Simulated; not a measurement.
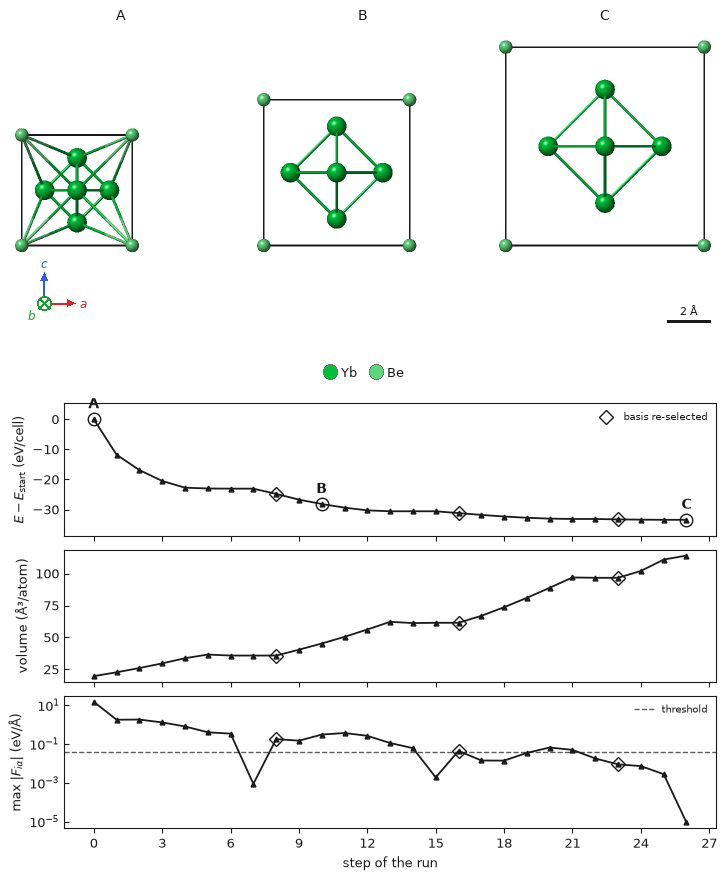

Frames of a relaxation of solid Yb6Be (a generated structure, set up in Pm-3m) (coarse preliminary run), marked on the history of the run. Style: ball-and-stick. Shown: the cell of the calculation, along the b axis.

Computed with DFT PBE, scalar-relativistic, plane waves, PAW.

Input file:
```yaml
crystal:
  lattice:
    - [5.16939289, 0.0, 0.0]
    - [0.0, 5.16939289, 0.0]
    - [0.0, 0.0, 5.16939289]
  atoms:
    - { symbol: Yb, position: [0.207, 0.5, 0.5] }
    - { symbol: Yb, position: [0.5, 0.207, 0.5] }
    - { symbol: Yb, position: [0.793, 0.5, 0.5] }
    - { symbol: Yb, position: [0.5, 0.793, 0.5] }
    - { symbol: Yb, position: [0.5, 0.5, 0.207] }
    - { symbol: Yb, position: [0.5, 0.5, 0.793] }
    - { symbol: Be, position: [0.0, 0.0, 0.0] }
basis:
  ecutwfc: 420
kpoints:
  mp_grid: { grid: [4, 4, 4] }
hamiltonian:
  xc: pbe
scf:
  occupations: { method: gaussian, width: 0.1 }
  lower_state_search: "off"
output:
  forces: true
  stress: true
  eigenvalues: true
relax:
  adjacent_minimum: "off"
  f_tol: 0.04
  max_steps: 70
  cell: { stress_tol: 0.4 }
```

Launched with:
```bash
dft run input.yaml --threads 1 --pin off --max-ram 2048MiB --backend cpu --events-out ev --progress --plain --runs-dir out
```

> Describe the path.

The run was cut off at its time limit before the program reported convergence, but its last step already meets the force threshold: the largest component is under 0.0001 eV/Å against 0.04 eV/Å. The pressure is within 0.01 GPa of its target. The largest moves relative to the cell, 0.065 Å, are those of Yb1, Yb2, Yb3, Yb4, Yb5 and Yb6. Yb3 goes along −a. Be stays in place. The volume changes by +478.3 %, with a = b = c 5.169 → 9.279 Å (+79.5 %). Near-neighbour distances that change, for instance: Yb1–Be7 3.809 → 6.855 Å, Yb1–Yb3 3.029 → 5.308 Å, Yb1–Yb3 (another image) 2.140 → 3.971 Å, Yb1–Yb2 2.142 → 3.753 Å. The space group stays Pm-3m (No. 221). The energy falls by 33.405 eV per cell of the calculation in 23 accepted moves (26 points after the start). Largest force component: 15 eV/Å at the start, under 0.0001 eV/Å at the end. The pressure goes from 88.90 to 0.01 GPa. At 3 points the geometry stayed and the basis and grid were re-selected for the new cell (energy shift of 1.730 eV per cell of the calculation at most each time). Energy changes below include the shifts from bases selected anew. From step 0 to 10: Yb atoms move most (0.16 Å), volume +129.5 %, energy −28.151 eV per cell of the calculation. From step 10 to 26: Yb atoms move most (0.29 Å), volume +152.0 %, energy −5.254 eV per cell of the calculation.

```json
{"step": "0", "E − E(0), meV/atom": "0.00", "largest force component, eV/Å": "15.0171", "pressure, GPa": "88.90", "volume, Å³/atom": "19.734", "note": ""}
{"step": "1", "E − E(0), meV/atom": "-1680.67", "largest force component, eV/Å": "1.7904", "pressure, GPa": "45.02", "volume, Å³/atom": "22.762", "note": ""}
{"step": "2", "E − E(0), meV/atom": "-2408.45", "largest force component, eV/Å": "1.8272", "pressure, GPa": "27.99", "volume, Å³/atom": "26.093", "note": ""}
{"step": "3", "E − E(0), meV/atom": "-2928.16", "largest force component, eV/Å": "1.3009", "pressure, GPa": "17.73", "volume, Å³/atom": "29.728", "note": ""}
{"step": "4", "E − E(0), meV/atom": "-3245.34", "largest force component, eV/Å": "0.8069", "pressure, GPa": "6.35", "volume, Å³/atom": "33.790", "note": ""}
{"step": "5", "E − E(0), meV/atom": "-3284.06", "largest force component, eV/Å": "0.4037", "pressure, GPa": "-2.48", "volume, Å³/atom": "36.635", "note": ""}
{"step": "6", "E − E(0), meV/atom": "-3291.37", "largest force component, eV/Å": "0.3430", "pressure, GPa": "-0.06", "volume, Å³/atom": "35.869", "note": ""}
{"step": "7", "E − E(0), meV/atom": "-3292.94", "largest force component, eV/Å": "0.0009", "pressure, GPa": "0.04", "volume, Å³/atom": "35.858", "note": ""}
{"step": "8", "E − E(0), meV/atom": "-3540.15", "largest force component, eV/Å": "0.1799", "pressure, GPa": "11.06", "volume, Å³/atom": "35.858", "note": "same geometry, new basis"}
{"step": "9", "E − E(0), meV/atom": "-3813.26", "largest force component, eV/Å": "0.1482", "pressure, GPa": "8.10", "volume, Å³/atom": "40.449", "note": ""}
{"step": "10", "E − E(0), meV/atom": "-4021.55", "largest force component, eV/Å": "0.3075", "pressure, GPa": "5.94", "volume, Å³/atom": "45.287", "note": ""}
{"step": "11", "E − E(0), meV/atom": "-4193.77", "largest force component, eV/Å": "0.3700", "pressure, GPa": "4.37", "volume, Å³/atom": "50.496", "note": ""}
{"step": "12", "E − E(0), meV/atom": "-4322.20", "largest force component, eV/Å": "0.2647", "pressure, GPa": "2.32", "volume, Å³/atom": "56.239", "note": ""}
{"step": "13", "E − E(0), meV/atom": "-4364.76", "largest force component, eV/Å": "0.1127", "pressure, GPa": "-0.48", "volume, Å³/atom": "62.241", "note": ""}
{"step": "14", "E − E(0), meV/atom": "-4366.08", "largest force component, eV/Å": "0.0614", "pressure, GPa": "0.17", "volume, Å³/atom": "61.273", "note": ""}
{"step": "15", "E − E(0), meV/atom": "-4366.29", "largest force component, eV/Å": "0.0019", "pressure, GPa": "0.01", "volume, Å³/atom": "61.498", "note": ""}
{"step": "16", "E − E(0), meV/atom": "-4452.48", "largest force component, eV/Å": "0.0441", "pressure, GPa": "2.77", "volume, Å³/atom": "61.498", "note": "same geometry, new basis"}
{"step": "17", "E − E(0), meV/atom": "-4537.11", "largest force component, eV/Å": "0.0142", "pressure, GPa": "2.21", "volume, Å³/atom": "66.954", "note": ""}
{"step": "18", "E − E(0), meV/atom": "-4614.83", "largest force component, eV/Å": "0.0139", "pressure, GPa": "1.58", "volume, Å³/atom": "73.690", "note": ""}
{"step": "19", "E − E(0), meV/atom": "-4674.23", "largest force component, eV/Å": "0.0349", "pressure, GPa": "1.10", "volume, Å³/atom": "81.047", "note": ""}
{"step": "20", "E − E(0), meV/atom": "-4715.50", "largest force component, eV/Å": "0.0661", "pressure, GPa": "0.65", "volume, Å³/atom": "88.877", "note": ""}
{"step": "21", "E − E(0), meV/atom": "-4731.59", "largest force component, eV/Å": "0.0498", "pressure, GPa": "-0.01", "volume, Å³/atom": "96.983", "note": ""}
{"step": "22", "E − E(0), meV/atom": "-4731.81", "largest force component, eV/Å": "0.0180", "pressure, GPa": "0.01", "volume, Å³/atom": "96.701", "note": ""}
{"step": "23", "E − E(0), meV/atom": "-4752.30", "largest force component, eV/Å": "0.0089", "pressure, GPa": "0.45", "volume, Å³/atom": "96.701", "note": "same geometry, new basis"}
{"step": "24", "E − E(0), meV/atom": "-4763.63", "largest force component, eV/Å": "0.0073", "pressure, GPa": "0.28", "volume, Å³/atom": "102.070", "note": ""}
{"step": "25", "E − E(0), meV/atom": "-4771.74", "largest force component, eV/Å": "0.0028", "pressure, GPa": "0.07", "volume, Å³/atom": "110.947", "note": ""}
{"step": "26", "E − E(0), meV/atom": "-4772.10", "largest force component, eV/Å": "0.0000", "pressure, GPa": "0.01", "volume, Å³/atom": "114.116", "note": ""}
```

Limits of the set-up: 4f states are treated without a Hubbard U.

Cost: the PBE cell relaxation behind this (7 atoms in its input) was stopped at its time limit after 12 min of wall time on one thread of Arm Neoverse V2, with a peak memory of 1 GiB. The host was shared, and the program was a development build.
